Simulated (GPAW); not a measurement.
# How the plane-wave cutoff moves the magnetism of 1 ML Co on Mo(001), 2 substrate layers, part 2 of 2

Aim: see how far moments and order energies of 1 ML Co on Mo(001), 2 substrate layers move with the plane-wave cutoff, and what each rung costs.

GPAW 26.7.0; LDA; plane waves with GPAW's PAW setups, scalar-relativistic.

So far, largest spin moment in the augmentation sphere (μB): step 2 (rung 1 (250 eV), start ferro +) 1.15; step 3 (rung 1 (250 eV), start antiferro q=(1/2,1/2,0) +-) 1.54; step 4 (rung 2 (325 eV), start ferro +) 1.18; step 5 (rung 2 (325 eV), start antiferro q=(1/2,1/2,0) +-) 1.55; step 6 (rung 3 (400 eV), start ferro +) 1.18.

## 7. Rung 3 (400 eV), start antiferro q=(1/2,1/2,0) +-

order2.py

```python
import json
import numpy as np
from ase import Atoms
from ase.parallel import paropen, parprint
from gpaw import GPAW

atoms = Atoms(['Mo', 'Mo', 'Mo', 'Mo', 'Co', 'Co'],
    cell=[[6.29366, 0.0, 0.0],
         [3.14683, 3.14683, 0.0],
         [0.0, 0.0, 16.942539]],
    scaled_positions=[[0.0, 0.0, 0.413161],
         [0.5, 0.0, 0.413161],
         [0.0, 0.5, 0.506029],
         [0.5, 0.5, 0.506029],
         [0.0, 0.0, 0.586839],
         [0.5, 0.0, 0.586839]],
    pbc=True,
    magmoms=[0.0, 0.0, 0.0, 0.0, 2.0, -2.0])
atoms.calc = GPAW(mode={'name': 'pw', 'ecut': 400},
    xc='LDA',
    kpts={'size': (4, 8, 1), 'gamma': True},
    occupations={'name': 'fermi-dirac', 'width': 0.1},
    convergence={'density': 1e-05, 'energy': 1e-05},
    maxiter=200,
    symmetry={'tolerance': 1e-4},
    txt='order2.txt')
e = atoms.get_potential_energy(force_consistent=True)
res = {'free_energy': e, 'energy_sigma0': atoms.get_potential_energy(), 'fermi_energy': atoms.calc.get_fermi_level()}
res['moments'] = atoms.get_magnetic_moments().tolist()
res['total'] = atoms.get_magnetic_moment()
parprint('site moments (muB):', np.round(res['moments'], 3))
parprint(f"total moment: {res['total']:.3f} muB")
parprint(f'free energy: {e:.6f} eV')
atoms.calc.write('order2.gpw')
with paropen('results.json', 'w') as f:
    json.dump(res, f)
```

Launch:

```console
> OMP_NUM_THREADS=1 mpirun -n 2 gpaw python order2.py > order2.log
```

Log:

```text
UserWarning: Initial realspace grid (30,21,80) inconsistent with symmetries.
UserWarning: Initial realspace grid (30,21,80) inconsistent with symmetries.
UserWarning: Using symmetrized grid: (30,30,80).

UserWarning: Using symmetrized grid: (30,30,80).

site moments (muB): [ 0.198 -0.198 -0.    -0.     1.546 -1.546]
total moment: 0.000 muB
free energy: -58.341250 eV

--- order2.txt ---
Input parameters:
[...]
|         31 |        -1.185 |     1.000 |        -1.185 |     1.000 |
[...]
|         41 |         1.362 |     0.000 |         1.362 |     0.000 |
|         42 |         1.688 |     0.000 |         1.688 |     0.000 |
|         43 |         1.788 |     0.000 |         1.788 |     0.000 |
|        ... |               |           |               |           |
|         48 |         2.839 |     0.000 |         2.839 |     0.000 |

No gap
No difference between direct/indirect transitions

[key lines of the parts left out:]
Free energy:     -58.341250
Converged in 23 steps
dipole moment: (-104.523917, -40.449719, -0.082705)  # |e|*Ang
Fermi level: -0.109
```

Elapsed: 4 min, on 2 MPI ranks of Arm Neoverse V1, shared host; peak memory 0.76 GiB; 8 min of CPU time.

Numbers from this step:

* magnetization: 0 μB
* final state: antiferromagnetic
* largest moment: 1.546 μB

This start lies -81.1 meV a seeded atom from the first, a change of +0.2 meV since rung 2; its largest moment is 1.55 μB.

## 8. Rung 4 (500 eV), start ferro +

order1.py

```python
import json
import numpy as np
from ase import Atoms
from ase.parallel import paropen, parprint
from gpaw import GPAW

atoms = Atoms(['Mo', 'Mo', 'Co'],
    cell=[[3.14683, 0.0, 0.0],
         [0.0, 3.14683, 0.0],
         [0.0, 0.0, 16.942539]],
    scaled_positions=[[0.0, 0.0, 0.413161],
         [0.5, 0.5, 0.506029],
         [0.0, 0.0, 0.586839]],
    pbc=True,
    magmoms=[0.0, 0.0, 2.0])
atoms.calc = GPAW(mode={'name': 'pw', 'ecut': 500},
    xc='LDA',
    kpts={'size': (8, 8, 1), 'gamma': True},
    occupations={'name': 'fermi-dirac', 'width': 0.1},
    convergence={'density': 1e-05, 'energy': 1e-05},
    maxiter=200,
    symmetry={'tolerance': 1e-4},
    txt='order1.txt')
e = atoms.get_potential_energy(force_consistent=True)
res = {'free_energy': e, 'energy_sigma0': atoms.get_potential_energy(), 'fermi_energy': atoms.calc.get_fermi_level()}
res['moments'] = atoms.get_magnetic_moments().tolist()
res['total'] = atoms.get_magnetic_moment()
parprint('site moments (muB):', np.round(res['moments'], 3))
parprint(f"total moment: {res['total']:.3f} muB")
parprint(f'free energy: {e:.6f} eV')
atoms.calc.write('order1.gpw')
with paropen('results.json', 'w') as f:
    json.dump(res, f)
```

Launch:

```console
> OMP_NUM_THREADS=1 mpirun -n 2 gpaw python order1.py > order1.log
```

Log:

```text
site moments (muB): [ 0.067 -0.006  1.18 ]
total moment: 1.312 muB
free energy: -29.361380 eV

--- order1.txt ---
Input parameters:
  mode=PW(ecut=500),
  convergence={'density': 1e-05, 'energy': 1e-05},
  kpts=MonkhorstPack(size=(8, 8, 1), gamma=True),
  maxiter=200,
  occupations=Occupations(name='fermi-dirac', width=0.1),
  symmetry=Symmetry(tolerance=0.0001),
  xc=XC(name='LDA')

Diagonalizing LCAO Hamiltonian
[...]
|         14 |        -1.789 |     1.000 |        -0.970 |     1.000 |
|         15 |        -1.752 |     1.000 |        -0.970 |     1.000 |
[...]
|         24 |         2.486 |     0.000 |         2.594 |     0.000 |
|         25 |         2.817 |     0.000 |         2.901 |     0.000 |
|         26 |         3.843 |     0.000 |         3.925 |     0.000 |
|         27 |         4.269 |     0.000 |         4.291 |     0.000 |

No gap
No difference between direct/indirect transitions

[key lines of the parts left out:]
Free energy:     -29.361380
Converged in 24 steps
dipole moment: (-20.216167, -20.216167, -0.043746)  # |e|*Ang
Fermi level: -0.126
```

Run time: 79 s. Hardware: 2 MPI ranks; peak memory 0.51 GiB.

Read from the output:

| Item | Value |
| --- | --- |
| magnetization | 1.312 μB |
| final state | ferromagnetic |
| largest moment | 1.180 μB |

The largest moment is that of rung 3, at 1.9 times its CPU time.

## 9. Rung 4 (500 eV), start antiferro q=(1/2,1/2,0) +-

order2.py is the script of step 7 with these lines changed:

```diff
@@ -18,3 +18,3 @@
     magmoms=[0.0, 0.0, 0.0, 0.0, 2.0, -2.0])
-atoms.calc = GPAW(mode={'name': 'pw', 'ecut': 400},
+atoms.calc = GPAW(mode={'name': 'pw', 'ecut': 500},
     xc='LDA',
```

Launch:

```console
> OMP_NUM_THREADS=1 mpirun -n 2 gpaw python order2.py > order2.log
```

Log:

```text
UserWarning: Initial realspace grid (35,24,90) inconsistent with symmetries.
UserWarning: Initial realspace grid (35,24,90) inconsistent with symmetries.
UserWarning: Using symmetrized grid: (35,35,90).

UserWarning: Using symmetrized grid: (35,35,90).

site moments (muB): [ 0.197 -0.196 -0.    -0.     1.548 -1.548]
total moment: 0.000 muB
free energy: -58.884473 eV

--- order2.txt ---
Input parameters:
[...]
|         31 |        -1.184 |     1.000 |        -1.184 |     1.000 |
[...]
|         41 |         1.362 |     0.000 |         1.362 |     0.000 |
|         42 |         1.686 |     0.000 |         1.686 |     0.000 |
|         43 |         1.787 |     0.000 |         1.787 |     0.000 |
|        ... |               |           |               |           |
|         48 |         2.843 |     0.000 |         2.843 |     0.000 |

No gap
No difference between direct/indirect transitions

[key lines of the parts left out:]
Free energy:     -58.884473
Converged in 35 steps
dipole moment: (-104.507766, -40.442653, -0.081634)  # |e|*Ang
Fermi level: -0.109
```

Wall time 9.8 min (2 MPI ranks); peak memory 0.99 GiB; 20 min of CPU time.

Read from the output:

```yaml
magnetization: 0 μB
final_state: antiferromagnetic
largest_moment: 1.548 μB
```

This start lies -80.9 meV a seeded atom from the first, a change of +0.3 meV since rung 3; its largest moment is 1.55 μB.

## 10. Rung 5 (650 eV), start ferro +

order1.py is the script of step 8 with these lines changed:

```diff
@@ -15,3 +15,3 @@
     magmoms=[0.0, 0.0, 2.0])
-atoms.calc = GPAW(mode={'name': 'pw', 'ecut': 500},
+atoms.calc = GPAW(mode={'name': 'pw', 'ecut': 650},
     xc='LDA',
```

Launch:

```console
> OMP_NUM_THREADS=1 mpirun -n 2 gpaw python order1.py > order1.log
```

Log:

```text
site moments (muB): [ 0.067 -0.006  1.18 ]
total moment: 1.311 muB
free energy: -29.456467 eV

--- order1.txt ---
Input parameters:
  mode=PW(ecut=650),
  convergence={'density': 1e-05, 'energy': 1e-05},
  kpts=MonkhorstPack(size=(8, 8, 1), gamma=True),
  maxiter=200,
  occupations=Occupations(name='fermi-dirac', width=0.1),
  symmetry=Symmetry(tolerance=0.0001),
  xc=XC(name='LDA')

Diagonalizing LCAO Hamiltonian
[...]
|         14 |        -1.789 |     1.000 |        -0.969 |     1.000 |
|         15 |        -1.752 |     1.000 |        -0.969 |     1.000 |
[...]
|         24 |         2.486 |     0.000 |         2.594 |     0.000 |
|         25 |         2.816 |     0.000 |         2.901 |     0.000 |
|         26 |         3.845 |     0.000 |         3.927 |     0.000 |
|         27 |         4.269 |     0.000 |         4.290 |     0.000 |

No gap
No difference between direct/indirect transitions

[key lines of the parts left out:]
Free energy:     -29.456467
Converged in 24 steps
dipole moment: (-20.212535, -20.212535, -0.043699)  # |e|*Ang
Fermi level: -0.126
```

Wall time 87 s (2 MPI ranks); peak memory 0.61 GiB.

Read from the output:

| Quantity | Value |
| --- | --- |
| magnetization | 1.311 μB |
| final state | ferromagnetic |
| largest moment | 1.180 μB |

The largest moment is that of rung 4, at 1.1 times its CPU time.

## 11. Rung 5 (650 eV), start antiferro q=(1/2,1/2,0) +-

order2.py is the script of step 9 with these lines changed:

```diff
@@ -18,3 +18,3 @@
     magmoms=[0.0, 0.0, 0.0, 0.0, 2.0, -2.0])
-atoms.calc = GPAW(mode={'name': 'pw', 'ecut': 500},
+atoms.calc = GPAW(mode={'name': 'pw', 'ecut': 650},
     xc='LDA',
```

Launch:

```console
> OMP_NUM_THREADS=1 mpirun -n 2 gpaw python order2.py > order2.log
```

Log:

```text
UserWarning: Initial realspace grid (40,27,100) inconsistent with symmetries.
UserWarning: Initial realspace grid (40,27,100) inconsistent with symmetries.
UserWarning: Using symmetrized grid: (40,40,100).

UserWarning: Using symmetrized grid: (40,40,100).

site moments (muB): [ 0.196 -0.196 -0.    -0.     1.548 -1.548]
total moment: 0.000 muB
free energy: -59.074759 eV

--- order2.txt ---
Input parameters:
[...]
|         31 |        -1.184 |     1.000 |        -1.184 |     1.000 |
[...]
|         41 |         1.362 |     0.000 |         1.362 |     0.000 |
|         42 |         1.686 |     0.000 |         1.686 |     0.000 |
|         43 |         1.787 |     0.000 |         1.787 |     0.000 |
|        ... |               |           |               |           |
|         48 |         2.843 |     0.000 |         2.843 |     0.000 |

No gap
No difference between direct/indirect transitions

[key lines of the parts left out:]
Free energy:     -59.074759
Converged in 25 steps
dipole moment: (-104.493465, -40.435433, -0.081612)  # |e|*Ang
Fermi level: -0.109
```

Elapsed: 9.6 min, on 2 MPI ranks; peak memory 1.3 GiB.

Read from the output:

```
magnetization  : 0 μB
final state    : antiferromagnetic
largest moment : 1.548 μB
```

This start lies -80.9 meV a seeded atom from the first, a change of -0.1 meV since rung 4; its largest moment is 1.55 μB.

## 12. Rung 6 (800 eV), start ferro +

order1.py is the script of step 10 with these lines changed:

```diff
@@ -15,3 +15,3 @@
     magmoms=[0.0, 0.0, 2.0])
-atoms.calc = GPAW(mode={'name': 'pw', 'ecut': 650},
+atoms.calc = GPAW(mode={'name': 'pw', 'ecut': 800},
     xc='LDA',
```

Launch:

```console
> OMP_NUM_THREADS=1 mpirun -n 2 gpaw python order1.py > order1.log
```

Log:

```text
site moments (muB): [ 0.067 -0.006  1.18 ]
total moment: 1.312 muB
free energy: -29.462329 eV

--- order1.txt ---
Input parameters:
  mode=PW(ecut=800),
  convergence={'density': 1e-05, 'energy': 1e-05},
  kpts=MonkhorstPack(size=(8, 8, 1), gamma=True),
  maxiter=200,
  occupations=Occupations(name='fermi-dirac', width=0.1),
  symmetry=Symmetry(tolerance=0.0001),
  xc=XC(name='LDA')

Diagonalizing LCAO Hamiltonian
[...]
|         14 |        -1.789 |     1.000 |        -0.969 |     1.000 |
|         15 |        -1.752 |     1.000 |        -0.969 |     1.000 |
[...]
|         24 |         2.486 |     0.000 |         2.594 |     0.000 |
|         25 |         2.816 |     0.000 |         2.901 |     0.000 |
|         26 |         3.844 |     0.000 |         3.926 |     0.000 |
|         27 |         4.271 |     0.000 |         4.292 |     0.000 |

No gap
No difference between direct/indirect transitions

[key lines of the parts left out:]
Free energy:     -29.462329
Converged in 23 steps
dipole moment: (-20.212938, -20.212938, -0.043704)  # |e|*Ang
Fermi level: -0.126
```

Run time: 2.3 min. Hardware: 2 MPI ranks; peak memory 0.7 GiB.

Read from the output:

- magnetization: 1.312 μB
- final state: ferromagnetic
- largest moment: 1.180 μB

The largest moment is that of rung 5, at 1.6 times its CPU time.

## 13. Rung 6 (800 eV), start antiferro q=(1/2,1/2,0) +-

order2.py is the script of step 11 with these lines changed:

```diff
@@ -18,3 +18,3 @@
     magmoms=[0.0, 0.0, 0.0, 0.0, 2.0, -2.0])
-atoms.calc = GPAW(mode={'name': 'pw', 'ecut': 650},
+atoms.calc = GPAW(mode={'name': 'pw', 'ecut': 800},
     xc='LDA',
```

Launch:

```console
> OMP_NUM_THREADS=1 mpirun -n 2 gpaw python order2.py > order2.log
```

Log:

```text
UserWarning: Initial realspace grid (42,30,112) inconsistent with symmetries.
UserWarning: Initial realspace grid (42,30,112) inconsistent with symmetries.
UserWarning: Using symmetrized grid: (42,42,112).

UserWarning: Using symmetrized grid: (42,42,112).

site moments (muB): [ 0.196 -0.196 -0.    -0.     1.548 -1.548]
total moment: 0.000 muB
free energy: -59.086508 eV

--- order2.txt ---
Input parameters:
[...]
|         31 |        -1.184 |     1.000 |        -1.184 |     1.000 |
[...]
|         41 |         1.362 |     0.000 |         1.362 |     0.000 |
|         42 |         1.686 |     0.000 |         1.686 |     0.000 |
|         43 |         1.787 |     0.000 |         1.787 |     0.000 |
|        ... |               |           |               |           |
|         48 |         2.843 |     0.000 |         2.843 |     0.000 |

No gap
No difference between direct/indirect transitions

[key lines of the parts left out:]
Free energy:     -59.086508
Converged in 25 steps
dipole moment: (-104.495043, -40.436213, -0.081626)  # |e|*Ang
Fermi level: -0.109
```

It took 13 min on 2 MPI ranks; peak memory 1.6 GiB; 27 min of CPU time.

Read from the output:

* magnetization: 0 μB
* final state: antiferromagnetic
* largest moment: 1.548 μB

This start lies -80.9 meV a seeded atom from the first, a change of -0.0 meV since rung 5; its largest moment is 1.55 μB.

## 14. A faulty input

An input with a fault is tried, to see how the program answers.

run.py

```python
import json
import numpy as np
from ase import Atoms
from ase.parallel import paropen, parprint
from gpaw import GPAW

atoms = Atoms(['Mo', 'Mo', 'Co'],
    cell=[[3.14683, 0.0, 0.0],
         [0.0, 3.14683, 0.0],
         [0.0, 0.0, 16.942539]],
    scaled_positions=[[0.0, 0.0, 0.413161],
         [0.5, 0.5, 0.506029],
         [0.0, 0.0, 0.586839]],
    pbc=True,
    magmoms=[0.0, 0.0, 2.0])
atoms.calc = GPAW(mode={'name': 'pw', 'ecut': 550},
    xc='LDA',
    kpts={'size': (8, 8, 1), 'gamma': True},
    occupation={'name': 'fermi-dirac', 'width': 0.1},
    convergence={'density': 1e-05, 'energy': 1e-05},
    maxiter=60,
    symmetry={'tolerance': 1e-4},
    txt='run.txt')
e = atoms.get_potential_energy(force_consistent=True)
res = {'free_energy': e, 'energy_sigma0': atoms.get_potential_energy(), 'fermi_energy': atoms.calc.get_fermi_level()}
res['moments'] = atoms.get_magnetic_moments().tolist()
res['total'] = atoms.get_magnetic_moment()
parprint('site moments (muB):', np.round(res['moments'], 3))
parprint(f"total moment: {res['total']:.3f} muB")
parprint(f'free energy: {e:.6f} eV')
atoms.calc.write('run.gpw')
with paropen('results.json', 'w') as f:
    json.dump(res, f)
```

Launch:

```console
> OMP_NUM_THREADS=1 mpirun -n 2 gpaw python run.py > run.log
```

Log:

```text
TypeError: GPAW() got an unexpected keyword argument 'occupation'
```

Run time: 12 s. Hardware: 2 MPI ranks; peak memory 0.26 GiB.

The input was rejected at the start.

The program's message: “TypeError: GPAW() got an unexpected keyword argument 'occupation'”

A key was misspelt on purpose.

The name must match the manual letter for letter.

## 15. The rungs together

Ladder, by row:

```csv
rung,cutoff (eV),state from the first start,state from the second start,second less first (meV a seeded atom),"moment, first (μB)","moment, second (μB)",CPU time (s)
1,250,ferromagnetic,antiferromagnetic,-81.59,1.148,1.537,321.6
2,325,ferromagnetic,antiferromagnetic,-81.35,1.176,1.545,624.1
3,400,ferromagnetic,antiferromagnetic,-81.12,1.178,1.546,563
4,500,ferromagnetic,antiferromagnetic,-80.86,1.18,1.548,1338
5,650,ferromagnetic,antiferromagnetic,-80.91,1.18,1.548,1326
6,800,ferromagnetic,antiferromagnetic,-80.92,1.18,1.548,1886
```

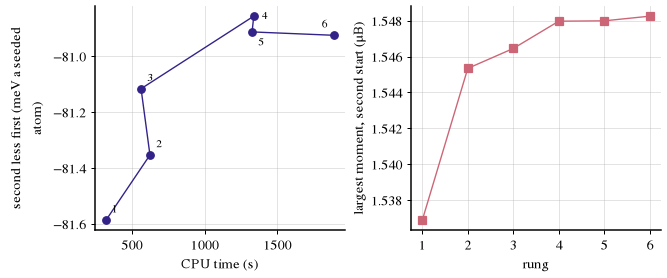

Result against cost, rungs numbered as in the table, and the moment by rung.

## 16. Summary of results

| Property | Result |
| --- | --- |
| range of the moment in the table, second start | 1.54 to 1.55 μB |
| range of CPU time | 5.4 min to 31 min |
| range of the energy difference | -81.6 to -80.9 meV a seeded atom |
| first rung from which all stay within 4.0 meV of the last | 1 |

**Reading.** From rung 1 on the result stays within 0.66 meV of the last rung, inside the margin of 4.0 meV set for it, at 17 % of the last rung's cost. The second start ends lower on every rung of the table; whether functional and cell give the true order is another question.

[Logs and program files are shortened in this print: banners, set-up blocks, solver, clock and traceback lines can be left out without a mark of their own.]

[Logs are printed without paths, hosts, clocks, repeated set-up lines and the standing remarks that a program may print on its own settings, such as how far it seeks lower states.]

[Hosts, paths, dates, database ids (printed as entryN), source tags and the programs' standing remarks are cut or masked in the printed files.]

[Where a cell is said to come from a database of computed structures, the database is the Materials Project.]
